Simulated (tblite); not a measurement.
C$_{2}$H$_{10}$NPSi: molecular dynamics (part 1 of 2)

- system: C$_{2}$H$_{10}$NPSi, SMILES CC[Si@@H](N)P
- method: GFN2-xTB Langevin dynamics, gas phase (tblite 0.8.0)

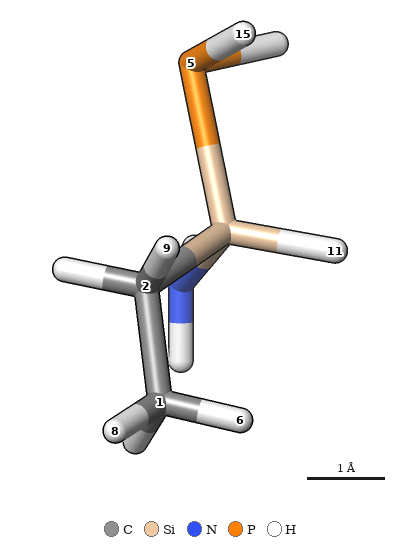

*The structure as given in the input (stick view, seen at an oblique angle; atoms are numbered from 1 in the order of the input).*

**Input**
```
{"job": {"kind": "md", "xc": "GFN2-xTB", "basis": "xTB", "temperature": 300, "steps": 2000, "every": 50}, "charge": 0, "multiplicity": 1}
C     -2.115177    -0.179597     0.095525
C     -0.971760     0.692044    -0.404379
Si     0.737597    -0.054087    -0.029071
N      0.882806    -1.532746    -0.900155
P      2.347377     1.235105    -0.922279
H     -2.038633    -0.335867     1.169031
H     -2.093133    -1.152212    -0.389730
H     -3.079095     0.282075    -0.112139
H     -1.051042     1.679533     0.053033
H     -1.076700     0.840145    -1.480064
H      0.876567    -0.188616     1.439996
H      0.215703    -2.272460    -0.756706
H      1.794244    -1.913301    -1.095745
H      3.365125     0.651633    -0.191739
H      2.201708     2.256340    -0.003147
```

The first line tells a small driver script what to run in tblite; the rest is the geometry in Å.

Machine: 1 CPU thread, shared host.

Run as:
```bash
OMP_NUM_THREADS=1 python <driver script> task.json out
```

**The program's output**
```
t/fs     T/K      E/eV
    0.0   239.3   -450.42925
   25.0   140.9   -450.06476
   50.0   244.0   -450.07996
   75.0   151.1   -449.94052
  100.0   185.2   -449.93179
  125.0   232.1   -450.02683
  150.0   256.0   -450.16455
  175.0   208.3   -450.02149
  200.0   240.8   -450.15451
  225.0   253.1   -449.88316
  250.0   281.8   -449.78032
  275.0   319.7   -449.74298
  300.0   260.1   -449.82949
  325.0   324.6   -450.03220
  350.0   312.9   -449.99368
  375.0   329.4   -449.74620
  400.0   432.0   -449.75525
  425.0   358.0   -449.82804
  450.0   367.7   -449.92105
  475.0   335.7   -450.04675
  500.0   266.9   -449.92207
  525.0   451.9   -450.10809
  550.0   246.9   -449.92998
  575.0   212.2   -449.94387
  600.0   282.8   -449.90169
  625.0   274.1   -449.58250
  650.0   375.2   -449.74704
  675.0   411.1   -449.86520
  700.0   372.5   -449.90177
  725.0   396.6   -449.81268
  750.0   489.0   -449.78134
  775.0   381.3   -449.81070
  800.0   405.0   -449.85417
  825.0   310.8   -449.59479
  850.0   464.6   -449.82637
  875.0   424.2   -449.51919
  900.0   577.7   -449.60876
  925.0   330.1   -449.24321
  950.0   552.5   -449.70017
  975.0   427.6   -449.75832
 1000.0   361.5   -449.56110
```

**Trajectory as extended XYZ (Å, eV, eV/Å), 31 of the 41 frames kept, from step=0 to step=40**
```
15
Properties=species:S:1:pos:R:3:forces:R:3 step=0 time_fs=0.0 energy=-450.42925 temperature=239.3
C    -2.1152   -0.1796    0.0955    0.0016   0.0006   0.0016
C    -0.9718    0.6920   -0.4044   -0.0013  -0.0009   0.0028
Si    0.7376   -0.0541   -0.0291    0.0016   0.0030  -0.0071
N     0.8828   -1.5327   -0.9002   -0.0020  -0.0006   0.0015
P     2.3474    1.2351   -0.9223   -0.0036   0.0026  -0.0024
H    -2.0386   -0.3359    1.1690    0.0017   0.0009   0.0032
H    -2.0931   -1.1522   -0.3897   -0.0004   0.0031  -0.0075
H    -3.0791    0.2821   -0.1121    0.0004   0.0006  -0.0073
H    -1.0510    1.6795    0.0530   -0.0028  -0.0014   0.0042
H    -1.0767    0.8401   -1.4801   -0.0023  -0.0045   0.0024
H     0.8766   -0.1886    1.4400    0.0092  -0.0016  -0.0015
H     0.2157   -2.2725   -0.7567   -0.0042  -0.0010   0.0049
H     1.7942   -1.9133   -1.0957   -0.0017  -0.0002  -0.0009
H     3.3651    0.6516   -0.1917    0.0063  -0.0005   0.0072
H     2.2017    2.2563   -0.0031   -0.0027  -0.0001  -0.0014
15
Properties=species:S:1:pos:R:3:forces:R:3 step=1 time_fs=25.0 energy=-450.06476 temperature=140.9
C    -2.0932   -0.2370    0.1525    0.0798  -1.6234  -1.7674
C    -0.9996    0.6294   -0.4921   -0.1155  -0.7634   0.1253
Si    0.7396    0.0214   -0.0409   -0.3098  -1.3357   0.2987
N     0.8860   -1.5373   -0.8044   -0.6981   1.3831   0.6677
P     2.3540    1.2228   -0.9316    0.7891  -0.5002  -0.9908
H    -1.7752   -0.5296    1.1468   -0.4105   0.1595   0.0312
H    -2.3050   -1.2129   -0.4413    0.6283   1.3935   0.8717
H    -3.0307    0.2952    0.1034   -0.1980   0.0979   0.4787
H    -1.2036    1.5971   -0.1266    0.1534   1.3205   0.6050
H    -1.0899    0.7442   -1.5637   -0.2267  -0.3997  -0.3315
H     0.7632   -0.1493    1.4543    0.1085   0.1588  -0.3131
H     0.0777   -2.1258   -0.8389    0.2002  -0.3165  -0.1320
H     1.7398   -1.8845   -1.1538    0.4854  -0.5310  -0.2796
H     3.4570    0.6702   -0.2809   -0.3453  -0.1080  -0.1021
H     2.2934    2.1945   -0.0312   -0.1407   1.0645   0.8382
15
Properties=species:S:1:pos:R:3:forces:R:3 step=3 time_fs=75.0 energy=-449.94052 temperature=151.1
C    -2.0816   -0.3144    0.2559    0.2440   2.0961   0.9464
C    -1.0766    0.4471   -0.6165   -0.3325   2.6792   0.7827
Si    0.7270    0.1234   -0.0377   -1.1332  -0.7356   0.3582
N     0.9762   -1.4630   -0.6298    0.4714  -1.5541  -0.3124
P     2.3367    1.2277   -1.0205   -0.1032   1.7172  -0.2974
H    -1.7074   -0.3844    1.3021   -0.3720  -0.0029  -0.7701
H    -2.1520   -1.2364   -0.1769   -0.3372  -2.5962  -0.6175
H    -3.0987    0.1288    0.2857    0.6958  -0.0387  -0.1127
H    -1.2966    1.5865   -0.4384    0.4623  -1.6995  -0.4299
H    -1.2250    0.2958   -1.6929   -0.0305  -0.1269   0.4488
H     0.6918    0.1625    1.4508    0.1279   0.1671  -0.1057
H     0.2276   -2.1643   -0.6236    0.5460   0.5662   0.0701
H     1.8924   -1.9424   -0.6731   -0.9186   0.5913   0.1201
H     3.2505    0.2632   -0.8596    0.7290  -0.6458   0.3338
H     2.7280    1.9859    0.1024   -0.0494  -0.4174  -0.4143
15
Properties=species:S:1:pos:R:3:forces:R:3 step=4 time_fs=100.0 energy=-449.93179 temperature=185.2
C    -2.0874   -0.2915    0.2693   -1.8842   0.9540  -3.3901
C    -1.0385    0.4450   -0.5889   -1.2847   0.5779   0.5594
Si    0.6847    0.1120   -0.0142    1.4988  -1.1965  -0.3216
N     0.8921   -1.5284   -0.6160    0.4143   1.4386   0.3825
P     2.4041    1.2702   -1.0472   -0.5066  -0.3424   0.7171
H    -1.9463   -0.1811    1.2759    0.3915   0.1305   2.2141
H    -2.0944   -1.2986   -0.0706    0.2268  -1.0186   0.3051
H    -3.1670    0.0458    0.0053    1.6136  -0.0843   0.4543
H    -1.2585    1.5034   -0.6190   -0.0846   0.3692   0.2503
H    -1.1270    0.1337   -1.6050   -0.1680  -0.3570  -0.7454
H     0.8256    0.2599    1.4577   -0.0320  -0.0578  -0.1306
H     0.1897   -2.2075   -0.7259   -0.9993  -0.4499   0.0831
H     1.7636   -1.9487   -0.8380    0.7104  -0.0156   0.0331
H     3.1954    0.1336   -0.8488    0.0806   0.4276   0.0786
H     2.7753    1.9104    0.1610    0.0235  -0.3757  -0.4899
15
Properties=species:S:1:pos:R:3:forces:R:3 step=5 time_fs=125.0 energy=-450.02683 temperature=232.1
C    -2.1539   -0.2542    0.2861   -0.2112  -0.3934  -1.2250
C    -1.1102    0.5273   -0.5492    0.4576  -0.7682   0.3273
Si    0.7369    0.0421   -0.0793   -0.9295   1.3134   0.2043
N     0.8844   -1.5522   -0.6401   -0.9856  -0.6634   0.1115
P     2.4237    1.2818   -1.0237   -0.7630  -1.2335  -1.4925
H    -2.0670    0.1260    1.2811   -0.0155  -0.3152   0.6755
H    -2.0883   -1.3746    0.2283    0.4093   1.1428   0.1985
H    -3.1784   -0.0376   -0.0628    0.3976   0.1307   0.0401
H    -1.3363    1.5658   -0.4356    0.1544   0.7936   0.6215
H    -1.2468    0.4277   -1.6071   -0.1309  -0.7482  -0.6700
H     0.7024    0.2007    1.4034    0.2694  -0.0184  -0.0808
H     0.1920   -2.2003   -0.2699    0.2323   0.1647  -0.2811
H     1.7530   -2.0132   -0.7166    0.9017  -0.3714  -0.1044
H     3.4069    0.2858   -0.9363   -0.3119   0.2481   0.0977
H     2.7726    1.8375    0.1121    0.5254   0.7182   1.5774
15
Properties=species:S:1:pos:R:3:forces:R:3 step=7 time_fs=175.0 energy=-450.02149 temperature=208.3
C    -1.9859   -0.1916    0.2578   -1.6616   1.2449   1.2605
C    -1.0432    0.6653   -0.5280    0.7051   0.2911  -1.0887
Si    0.7149   -0.0027   -0.0694    0.0019  -0.7435   0.1696
N     0.9586   -1.6573   -0.6318   -1.3573   0.9022   0.5190
P     2.3079    1.2590   -1.0180    0.4383   1.1820   1.1791
H    -1.7958   -0.1434    1.3447    0.0196   0.0914  -0.4275
H    -1.8569   -1.2088   -0.0217   -0.2463  -0.6941  -0.3159
H    -3.0604    0.1479    0.1394    1.0250  -0.5792  -0.0840
H    -1.1090    1.7626   -0.3886   -0.1729  -0.6360   0.4670
H    -1.3252    0.5463   -1.6019    0.5279  -0.0848   0.5344
H     0.7248   -0.1244    1.4540    0.1094   0.1627  -0.7076
H     0.1052   -2.1425   -0.9260    0.8765   0.1241   0.0492
H     1.7879   -1.9500   -1.0967    0.1875  -0.1537  -0.3188
H     3.4001    0.6866   -0.3797   -0.1314  -0.3020  -0.1761
H     2.3531    2.2879    0.0365   -0.3216  -0.8050  -1.0603
15
Properties=species:S:1:pos:R:3:forces:R:3 step=8 time_fs=200.0 energy=-450.15451 temperature=240.8
C    -2.0615   -0.1326    0.2297   -1.4107  -0.6664   0.0699
C    -0.9856    0.6050   -0.4915    0.0165   0.7271  -0.8823
Si    0.7318   -0.0568   -0.0937   -0.4074   0.9394  -0.2574
N     1.0073   -1.6408   -0.6191   -0.0959  -1.0332  -0.5952
P     2.2752    1.2904   -1.0021    0.0284   0.3767   0.3760
H    -1.8642   -0.1235    1.2664    0.2280   0.3721   1.3460
H    -2.1123   -1.2136    0.0398    0.0846   0.3454  -0.6522
H    -3.0859    0.2880    0.1049    0.7188  -0.2069  -0.2134
H    -0.9814    1.6617   -0.1942   -0.2033  -0.1292   0.1176
H    -1.1976    0.6440   -1.5718    0.1519  -0.2192   0.2108
H     0.8971   -0.1193    1.3254    0.0869   0.0009   0.9275
H     0.3484   -2.1238   -1.2188    0.1363   0.1151   0.1944
H     1.9317   -1.7450   -0.9866    0.3526  -0.4274  -0.1997
H     3.2159    0.6389   -0.2328    0.2391   0.0788  -0.0767
H     2.1111    2.2892   -0.0270    0.0740  -0.2732  -0.3653
15
Properties=species:S:1:pos:R:3:forces:R:3 step=9 time_fs=225.0 energy=-449.88316 temperature=253.1
C    -2.2320   -0.0752    0.2033    1.4823  -0.3565   1.4860
C    -1.0322    0.5950   -0.4557    1.4215  -0.2909  -0.6531
Si    0.7985   -0.1253   -0.0856   -0.7842   0.7313   1.1428
N     1.0464   -1.7147   -0.7050    0.8846   0.4517   0.2514
P     2.2866    1.3741   -0.9987    0.3877  -2.1801  -1.3730
H    -2.0370   -0.0648    1.2906   -0.4272   0.6610  -0.1196
H    -2.2443   -1.1549    0.0805   -0.2681   0.0266  -0.9571
H    -3.1599    0.4131   -0.0299   -0.2331  -0.0772  -0.1122
H    -0.9771    1.6857   -0.2211   -0.2876  -0.8392  -0.2735
H    -1.0723    0.4578   -1.5557   -0.3430   0.4336   0.4273
H     1.0002   -0.1247    1.4658   -0.1437  -0.0166  -0.9125
H     0.3260   -2.3488   -0.9407   -0.7082  -0.3203  -0.1471
H     1.8485   -2.2273   -0.3579   -0.1283   0.1518  -0.1695
H     3.4107    0.9945   -0.2664   -0.2953  -0.0166  -0.0803
H     2.0344    2.3660   -0.2004   -0.5575   1.6413   1.4904
15
Properties=species:S:1:pos:R:3:forces:R:3 step=11 time_fs=275.0 energy=-449.74298 temperature=319.7
C    -2.0920   -0.2369    0.0203    0.3107   1.2095  -1.3940
C    -0.9210    0.5596   -0.6470    1.3203  -1.2640   3.2619
Si    0.8370   -0.1118   -0.0124   -1.8433   1.7198   0.5243
N     1.0229   -1.6367   -0.6536   -1.3963  -2.0299  -0.4039
P     2.1558    1.4199   -0.9080    0.5300   0.6475   0.7839
H    -2.1117   -0.3394    1.0869    0.6457  -0.0428   0.4326
H    -2.0535   -1.2266   -0.4623   -0.6795   0.5366   0.3734
H    -2.9572    0.4062   -0.2029   -0.2570  -0.9799  -0.2483
H    -0.8980    1.6189   -0.3574   -0.5215  -0.3344  -0.7214
H    -0.9217    0.2815   -1.6580   -0.2852   0.6101  -1.3628
H     0.8872   -0.0270    1.4591    0.0472  -0.1477   0.0797
H     0.3292   -2.3982   -0.6429    0.4432   0.8988   0.1609
H     1.8635   -1.9944   -0.9883    1.5100  -0.4786  -0.4789
H     3.3048    0.8173   -0.4027   -0.0160   0.1850  -0.0845
H     2.0082    2.2518    0.2709    0.1916  -0.5299  -0.9229
15
Properties=species:S:1:pos:R:3:forces:R:3 step=12 time_fs=300.0 energy=-449.82949 temperature=260.1
C    -1.9574   -0.3771   -0.0395   -1.2053  -0.0961  -1.6485
C    -0.9526    0.6126   -0.6483    0.7806  -1.4424   1.1945
Si    0.7240   -0.0583   -0.0401    0.0816   1.1468   0.6234
N     1.0996   -1.5943   -0.5943    1.0434  -1.9999  -1.2478
P     2.1687    1.3946   -0.8713   -0.2152   1.1961  -0.2681
H    -1.8225   -0.4654    1.0408    0.2651  -0.6352  -0.4673
H    -1.9517   -1.3713   -0.6853   -0.0331   1.8428   1.8419
H    -2.9516    0.1062   -0.1343    0.1433  -0.6669  -0.1846
H    -1.0939    1.5853   -0.1949   -0.2632   0.2768  -0.5434
H    -0.9469    0.5621   -1.7288   -0.4416   0.5386  -0.0575
H     0.7458   -0.0655    1.4379   -0.0235  -0.0976  -0.0422
H     0.5983   -2.4369   -0.3777   -0.3434   0.1272   0.2841
H     1.7596   -1.8608   -1.3370   -0.3754   0.6927   0.5854
H     3.3479    0.8105   -0.5898    0.5564  -0.4277   0.3709
H     2.2018    2.2450    0.2526    0.0303  -0.4552  -0.4408
15
Properties=species:S:1:pos:R:3:forces:R:3 step=13 time_fs=325.0 energy=-450.03220 temperature=324.6
C    -2.0444   -0.3990   -0.0970   -0.4375   0.8569  -0.3276
C    -1.0386    0.6329   -0.5948    1.2664  -1.9653  -0.9888
Si    0.6889   -0.0101   -0.0344    0.0475  -0.7702  -0.1841
N     1.2949   -1.6095   -0.4840   -0.4277  -0.2920  -1.0167
P     2.2039    1.3663   -0.9261   -0.2255  -0.1774  -0.3783
H    -1.8652   -0.4500    0.9846   -0.4952  -0.5972  -0.4339
H    -1.9161   -1.3387   -0.6415    0.0153   0.0994   0.5653
H    -3.0663   -0.0310   -0.3012    0.3119  -0.3080   0.2767
H    -1.2201    1.5645   -0.1350   -0.3433   1.0953  -0.0682
H    -0.9727    0.6423   -1.7084   -0.5909   0.5351   0.7488
H     0.5130   -0.1413    1.4236    0.3347   0.0067   0.0304
H     0.7002   -2.4307   -0.2965    0.3759   0.7425   0.0333
H     1.6821   -1.7700   -1.4460   -0.4280   0.4920   1.2659
H     3.1632    0.6243   -0.3261    0.6291  -0.2065   0.0935
H     2.1513    2.2041    0.1363   -0.0326   0.4886   0.3838
15
Properties=species:S:1:pos:R:3:forces:R:3 step=15 time_fs=375.0 energy=-449.74620 temperature=329.4
C    -2.3589   -0.3906   -0.0845    1.5134  -1.9341   0.7081
C    -1.1287    0.4617   -0.4000    0.5916   0.9421   0.7226
Si    0.7693    0.0027    0.0132   -1.0669   0.4930  -2.1596
N     1.1999   -1.5634   -0.5301    0.1844  -1.0477  -0.8973
P     2.3693    1.3819   -1.0423   -0.6659  -0.3967   1.8517
H    -2.5835   -0.4764    0.9912    0.1672   0.2779  -0.4501
H    -2.2473   -1.4417   -0.4438    0.2920   0.5393   0.2333
H    -3.1872   -0.0470   -0.6182   -1.3108   0.8836  -0.4870
H    -1.2228    1.3919    0.1948   -0.2455  -0.1651  -0.2457
H    -1.2379    0.7909   -1.4273    0.2622  -0.0653  -0.2862
H     0.8750    0.0013    1.4130    0.2046   0.0267   1.4706
H     0.5609   -2.3312   -0.2598    0.8077   0.6471  -0.5946
H     1.6412   -1.6854   -1.4732   -0.8012  -0.0424   1.4136
H     3.2746    0.6820   -0.1659   -0.2607   0.6921  -0.5641
H     2.1229    2.4644   -0.0866    0.3279  -0.8505  -0.7153
15
Properties=species:S:1:pos:R:3:forces:R:3 step=16 time_fs=400.0 energy=-449.75525 temperature=432.0
C    -2.1818   -0.4932   -0.1506    0.7404  -1.1980   1.4833
C    -1.0724    0.5426   -0.4258   -0.9668   1.4269  -0.7035
Si    0.7102    0.1065   -0.0012    1.0485  -2.2300   0.6539
N     1.0990   -1.5475   -0.6154   -0.3308   1.6110   0.9277
P     2.3496    1.2849   -0.9251   -1.1507   2.1606  -1.0081
H    -2.3841   -0.6387    0.9671    0.4506   0.4995  -1.3158
H    -1.9634   -1.5643   -0.4883   -0.1226   1.6598  -0.0056
H    -3.0890   -0.1212   -0.5793   -0.4718  -0.1481  -0.3290
H    -1.4126    1.5538   -0.0249    0.4321  -1.2450   0.0227
H    -1.0451    0.7879   -1.5226   -0.1789  -0.5274   0.5373
H     1.1049    0.0396    1.4372   -0.4826  -0.0861  -0.1987
H     0.3979   -2.2538   -0.5101   -0.2328  -0.1850   0.1338
H     1.4327   -1.5728   -1.5528    0.2915  -0.0328  -0.5705
H     3.4825    0.8029   -0.4397    0.8888  -0.6859   0.9288
H     2.3007    2.4343   -0.0506    0.0850  -1.0195  -0.5563
15
Properties=species:S:1:pos:R:3:forces:R:3 step=17 time_fs=425.0 energy=-449.82804 temperature=358.0
C    -1.8860   -0.5404   -0.1947   -1.7087   0.4120  -0.1824
C    -1.0372    0.7120   -0.5207   -0.8555   0.0619   1.6075
Si    0.6478    0.0368    0.0945   -0.2642   2.2197  -0.2028
N     1.0477   -1.3520   -0.7484    0.2893  -1.4419  -0.5005
P     2.2780    1.2345   -0.9009    0.1548  -0.6365  -0.0289
H    -1.8352   -0.8748    0.8513    0.3287   0.4399  -0.2551
H    -1.6105   -1.4179   -0.7910   -0.1372   0.5131  -0.0615
H    -2.9836   -0.3206   -0.3360    0.9405  -0.3112  -0.2081
H    -1.5027    1.6277   -0.0253    0.7609  -1.2289   0.0457
H    -1.0902    1.0262   -1.5473    0.1695  -0.5547  -0.6104
H     0.5669   -0.1889    1.5343    0.1480  -0.0071   0.1464
H     0.5797   -2.2328   -0.6433   -0.0222  -0.1256  -0.0706
H     1.7189   -1.3477   -1.4981   -0.0361  -0.0849   0.0391
H     3.1308    0.3593   -0.2519    0.3040   0.1653  -0.2662
H     2.5360    2.1833    0.0196   -0.0718   0.5791   0.5478
15
Properties=species:S:1:pos:R:3:forces:R:3 step=19 time_fs=475.0 energy=-450.04675 temperature=335.7
C    -2.0978   -0.5448   -0.2290   -0.0727  -1.4728  -0.5012
C    -1.0681    0.5401   -0.2514   -0.2121   1.4525  -0.4308
Si    0.7413    0.0333   -0.0281    0.1651  -1.2410  -0.3045
N     0.9807   -1.5034   -0.8901   -1.9064   0.5154   1.1492
P     2.3306    1.3770   -0.8608    0.2996   0.7075   1.1406
H    -2.0696   -1.0578    0.7513   -0.2678   0.2984  -0.5340
H    -1.8180   -1.2721   -0.9947    0.0214  -0.2741   0.1218
H    -3.1277   -0.2800   -0.5139    0.4297   0.4143   0.5372
H    -1.3602    1.2211    0.5488    0.2822   0.3211   0.0199
H    -1.1066    1.1402   -1.1831   -0.3260  -0.3537   0.2938
H     0.8370    0.0038    1.4351    0.2608  -0.1930   0.3277
H     0.3173   -2.2328   -0.5653    0.5747   0.6835  -0.4615
H     1.8724   -1.9206   -0.9169    1.0832  -0.2466  -0.0806
H     3.3262    0.7955   -0.0859    0.0750  -0.4104  -0.4135
H     2.2816    2.2942    0.2419   -0.4067  -0.2010  -0.8640
15
Properties=species:S:1:pos:R:3:forces:R:3 step=20 time_fs=500.0 energy=-449.92207 temperature=266.9
C    -2.2294   -0.4088   -0.2488    0.9675  -1.1847  -2.1516
C    -1.0808    0.5820   -0.2572    0.8348   0.7071  -1.0744
Si    0.7652   -0.0764   -0.0635   -0.2325   0.7914   0.2677
N     0.9402   -1.6323   -0.7413    1.3607  -0.7117  -1.1429
P     2.3902    1.4592   -0.8600   -1.0003   0.2118   0.9272
H    -2.2910   -0.9787    0.6496   -0.0848  -0.1350   0.6085
H    -2.1476   -1.1621   -1.1108    0.1294   0.8799   1.0777
H    -3.1124    0.1376   -0.4666   -0.9758   0.3051   0.2262
H    -1.2602    1.2475    0.5787    0.0878   0.3087   0.1238
H    -1.1636    1.2379   -1.2048    0.1782  -0.9647   1.2771
H     1.0949   -0.2679    1.3783   -0.1613   0.1815  -0.0550
H     0.2677   -2.3704   -0.6595   -0.1498   0.0651   0.0314
H     1.7822   -1.9696   -1.2561   -1.1107   0.5788   0.6938
H     3.4155    0.7647   -0.2855    0.3356  -0.3337   0.0947
H     2.3592    2.3365    0.3039   -0.1788  -0.6996  -0.9041
```

Timing: the tblite run behind this (15 atoms in its input) took 40 s (wall time) on one thread (processor not recorded).
